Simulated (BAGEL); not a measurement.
# C2H6Be (SMILES [CH3][Be][CH3]) at RI-MP2/6-311+G(d,p) (density fitting with qzvpp-jkfit)

What is the energy change on altering one bond length of C2H6Be at RI-MP2/6-311+G** (density fitting with qzvpp-jkfit)? 

The results are computed with BAGEL 1.2.2.

9 further runs of the same task are left out: 9 set aside as unsound or not needed. Runs told in other sessions of the task aren't counted.

## (1) The molecule

C2H6Be: 9 atoms, total charge 0, spin state singlet. As SMILES, `[CH3][Be][CH3]`. The shape comes from GFN2-xTB, which is rough for such elements, and wasn't checked as a minimum.

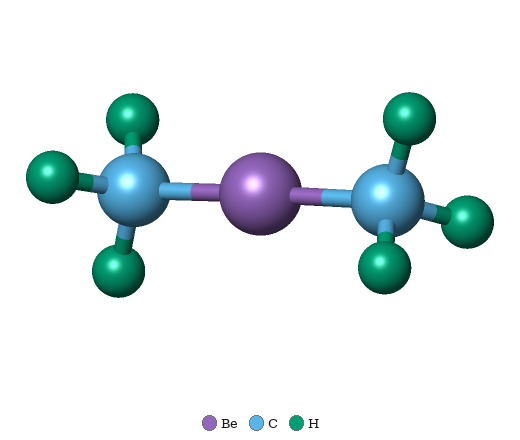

Viewed from a chosen angle; beryllium purple, carbon blue, hydrogen teal.

## (2) The energy at RI-MP2/6-311+G(d,p) (density fitting with qzvpp-jkfit)

Input file calc.json:

```json
{ "bagel": [

{
  "title": "molecule",
  "basis": "6-311+gss.json",
  "df_basis": "qzvpp-jkfit",
  "angstrom": true,
  "geometry": [
    { "atom": "Be", "xyz": [    0.008510,    0.018740,    0.000650 ] },
    { "atom": "C", "xyz": [   -0.002660,   -0.011300,    1.725210 ] },
    { "atom": "H", "xyz": [   -0.430930,    0.877970,    2.187650 ] },
    { "atom": "H", "xyz": [    0.985420,   -0.104880,    2.177250 ] },
    { "atom": "H", "xyz": [   -0.573860,   -0.840100,    2.144860 ] },
    { "atom": "C", "xyz": [    0.004860,    0.017210,   -1.725380 ] },
    { "atom": "H", "xyz": [   -0.992910,    0.014990,   -2.165590 ] },
    { "atom": "H", "xyz": [    0.500080,   -0.848640,   -2.166390 ] },
    { "atom": "H", "xyz": [    0.501490,    0.876000,   -2.178250 ] }
  ]
},
{ "title": "hf" },
{ "title": "mp2", "ncore": 2 }

]}
```

The basis set 6-311+G** is read from a file made from the Basis Set Exchange's data (not shown).

The run is started by

```bash
BAGEL_NUM_THREADS=1 BAGEL calc.json > calc.out
```

The log of the run:

```text
* using 1 threads per process

  ===============================================================
  ===============================================================

  *** Geometry ***

  { "atom" : "Be", "xyz" : [      0.016082,      0.035413,      0.001228 ] },
  { "atom" : "C", "xyz" : [     -0.005027,     -0.021354,      3.260174 ] },
  { "atom" : "H", "xyz" : [     -0.814340,      1.659123,      4.134059 ] },
  { "atom" : "H", "xyz" : [      1.862174,     -0.198194,      4.114406 ] },
  { "atom" : "H", "xyz" : [     -1.084438,     -1.587559,      4.053198 ] },
  { "atom" : "C", "xyz" : [      0.009184,      0.032522,     -3.260496 ] },
  { "atom" : "H", "xyz" : [     -1.876328,      0.028327,     -4.092372 ] },
  { "atom" : "H", "xyz" : [      0.945014,     -1.603697,     -4.093884 ] },
  { "atom" : "H", "xyz" : [      0.947679,      1.655400,     -4.116296 ] },

  Number of auxiliary basis functions:      309

  Since a DF basis is specified, we compute 2- and 3-index integrals:
    o Being stored without compression. Storage requirement is 0.026 GB

  Number of basis functions:      102
  Number of electrons      :       22

    * METHOD: MOLECULE                             0.10

  *** RHF ***

  === Nuclear Repulsion ===
    50.6555361719

      * DIIS with orbital gradients will be used.

  === RHF iteration (6-311+gss.json) ===
      0        -93.67560853          0.02670789           0.02
      1        -93.85493472          0.01199695           0.02
      2        -93.89268528          0.00146260           0.02
      3        -93.89397322          0.00020410           0.02
      4        -93.89400211          0.00005494           0.02
      5        -93.89400468          0.00000838           0.02
      6        -93.89400475          0.00000186           0.02
      7        -93.89400475          0.00000021           0.02
      8        -93.89400475          0.00000008           0.02
      9        -93.89400475          0.00000003           0.02
     10        -93.89400475          0.00000000           0.02
    * SCF iteration converged.

    * Permanent dipole moment:
           (   -0.005553,    -0.011324,    -0.001377) a.u.

    * METHOD: HF                                   0.33

  *** RHF ***

  === Nuclear Repulsion ===
    50.6555361719

      * DIIS with orbital gradients will be used.

  === RHF iteration (6-311+gss.json) ===
      0        -93.89400475          0.00000000           0.02
    * SCF iteration converged.

    * Permanent dipole moment:
           (   -0.005553,    -0.011324,    -0.001377) a.u.

  === DF-MP2 calculation ===

    * freezing 2 orbitals
    * 3-index integral transformation done
    * assembly done

      MP2 correlation energy:   -0.3713584072      0.02

      MP2 total energy:        -94.2653631622

    * METHOD: MP2                                  0.08

  ===============================================================
```

Run time: 0.68 s. Hardware: 1 thread of Arm Neoverse V2, shared host.

## (3) The distorted shape, same level

Input file job.json:

```json
{ "bagel": [

{
  "title": "molecule",
  "basis": "6-311+gss.json",
  "df_basis": "qzvpp-jkfit",
  "angstrom": true,
  "geometry": [
    { "atom": "Be", "xyz": [       0.014095,       0.033760,      -0.861643 ] },
    { "atom": "C", "xyz": [      -0.002660,      -0.011300,       1.725210 ] },
    { "atom": "H", "xyz": [      -0.430930,       0.877970,       2.187650 ] },
    { "atom": "H", "xyz": [       0.985420,      -0.104880,       2.177250 ] },
    { "atom": "H", "xyz": [      -0.573860,      -0.840100,       2.144860 ] },
    { "atom": "C", "xyz": [       0.010445,       0.032230,      -2.587673 ] },
    { "atom": "H", "xyz": [      -0.987325,       0.030010,      -3.027883 ] },
    { "atom": "H", "xyz": [       0.505665,      -0.833620,      -3.028683 ] },
    { "atom": "H", "xyz": [       0.507075,       0.891020,      -3.040543 ] }
  ]
},

{
  "title": "hf"
},

{
  "title": "mp2",
  "ncore": 2
}

]}
```

The basis set 6-311+G** is read from a file made from the Basis Set Exchange's data (not shown).

The run is started by

```bash
BAGEL_NUM_THREADS=1 BAGEL job.json > job.out
```

The log of the run:

```text
* using 1 threads per process

  ===============================================================
  ===============================================================

  *** Geometry ***

  { "atom" : "Be", "xyz" : [      0.026636,      0.063797,     -1.628269 ] },
  { "atom" : "C", "xyz" : [     -0.005027,     -0.021354,      3.260174 ] },
  { "atom" : "H", "xyz" : [     -0.814340,      1.659123,      4.134059 ] },
  { "atom" : "H", "xyz" : [      1.862174,     -0.198194,      4.114406 ] },
  { "atom" : "H", "xyz" : [     -1.084438,     -1.587559,      4.053198 ] },
  { "atom" : "C", "xyz" : [      0.019738,      0.060906,     -4.889993 ] },
  { "atom" : "H", "xyz" : [     -1.865774,      0.056711,     -5.721870 ] },
  { "atom" : "H", "xyz" : [      0.955568,     -1.575313,     -5.723381 ] },
  { "atom" : "H", "xyz" : [      0.958233,      1.683784,     -5.745794 ] },

  Number of auxiliary basis functions:      309

  Since a DF basis is specified, we compute 2- and 3-index integrals:
    o Being stored without compression. Storage requirement is 0.026 GB

  Number of basis functions:      102
  Number of electrons      :       22

    * METHOD: MOLECULE                             0.10

  *** RHF ***

  === Nuclear Repulsion ===
    45.4468324213

      * DIIS with orbital gradients will be used.

  === RHF iteration (6-311+gss.json) ===
      0        -93.51242514          0.02875049           0.02
      1        -93.72317195          0.01618150           0.02
      2        -93.79758814          0.00197251           0.02
      3        -93.80056276          0.00089185           0.02
      4        -93.80092404          0.00019583           0.02
      5        -93.80096788          0.00007174           0.02
      6        -93.80097223          0.00001286           0.02
      7        -93.80097239          0.00000237           0.02
      8        -93.80097239          0.00000081           0.02
      9        -93.80097239          0.00000025           0.02
     10        -93.80097239          0.00000010           0.02
     11        -93.80097239          0.00000002           0.02
     12        -93.80097239          0.00000001           0.02
    * SCF iteration converged.

    * Permanent dipole moment:
           (   -0.007304,    -0.017325,     0.651510) a.u.

    * METHOD: HF                                   0.37

  *** RHF ***

  === Nuclear Repulsion ===
    45.4468324213

      * DIIS with orbital gradients will be used.

  === RHF iteration (6-311+gss.json) ===
      0        -93.80097239          0.00000000           0.02
    * SCF iteration converged.

    * Permanent dipole moment:
           (   -0.007304,    -0.017325,     0.651509) a.u.

  === DF-MP2 calculation ===

    * freezing 2 orbitals
    * 3-index integral transformation done
    * assembly done

      MP2 correlation energy:   -0.3740429376      0.02

      MP2 total energy:        -94.1750153308

    * METHOD: MP2                                  0.08

  ===============================================================
```

Wall time 0.72 s (1 thread of Arm Neoverse V2, shared host).

## (4) Outcome

Level: RI-MP2/6-311+G** (density fitting with qzvpp-jkfit), 2 core orbitals frozen.

| quantity | value |
| --- | --- |
| first shape: total energy | -94.26536 Eh |
| first shape: correlation energy (2 core orbitals frozen) | -371.4 mEh |
| distorted shape: total energy | -94.17502 Eh |
| distorted shape: correlation energy (2 core orbitals frozen) | -374.0 mEh |
| energy change with the Be1–C2 bond stretched from 1.725 to 2.587 Å | 2.458 eV |

In words: One bond (distorted shape) is far stretched, which a spin-restricted single reference describes badly; perturbation theory on it can break down and give far too much correlation. With the Be1–C2 bond stretched from 1.725 to 2.587 Å the energy rises by 2.46 eV (237 kJ/mol). The first shape isn't relaxed at this level, so the change isn't measured from a minimum. A restricted reference can't describe the breaking bond well at this length.
